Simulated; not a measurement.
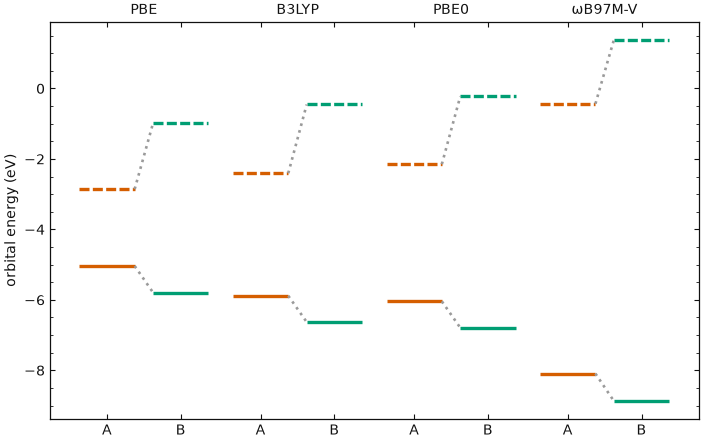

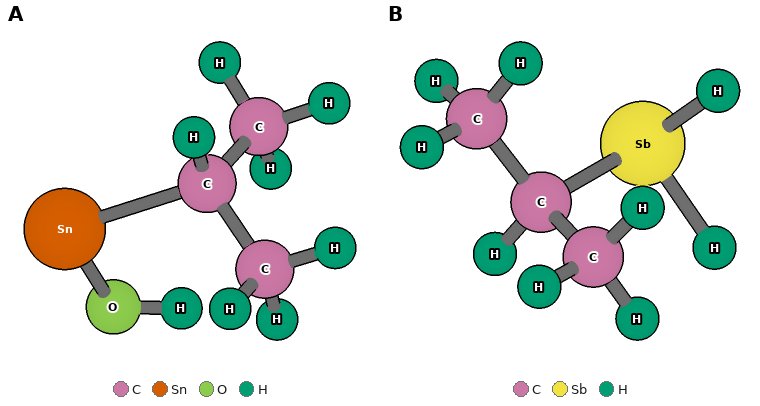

One change: A, C₃H₈OSn (SMILES C[CH](C)[Sn][OH]), becomes B, C₃H₉Sb (SMILES C[CH](C)[SbH2]). SnHO (bound through Sn) on C is replaced by SbH₂. HOMO (solid) and LUMO (dashed) computed in def2-TZVPP at PBE0-D4/def2-TZVP geometries, both minima by their frequencies, gas phase. Empty levels above zero depend strongly on the basis.

### What does the change do to HOMO and LUMO?

PBE: the HOMO falls by 0.76 eV, the LUMO rises by 1.88 eV, and the separation goes from 2.18 to 4.82 eV. B3LYP: the HOMO falls by 0.75 eV, the LUMO rises by 1.95 eV, and the separation goes from 3.48 to 6.18 eV. PBE0: the HOMO falls by 0.75 eV, the LUMO rises by 1.93 eV, and the separation goes from 3.89 to 6.57 eV. ωB97M-V: the HOMO falls by 0.78 eV, the LUMO rises by 1.81 eV, and the separation goes from 7.66 to 10.25 eV.

### Do the functionals agree on the effect?

They agree on the direction for both levels; the HOMO shift lies between −0.78 and −0.75 eV and the LUMO shift between 1.81 and 1.95 eV, while the separations themselves differ by up to 5.5 eV between functionals.

Caveats: core potentials past krypton; spin-orbit coupling is left out, and with Sn and Sb it can shift these values; one conformer of each flexible molecule.
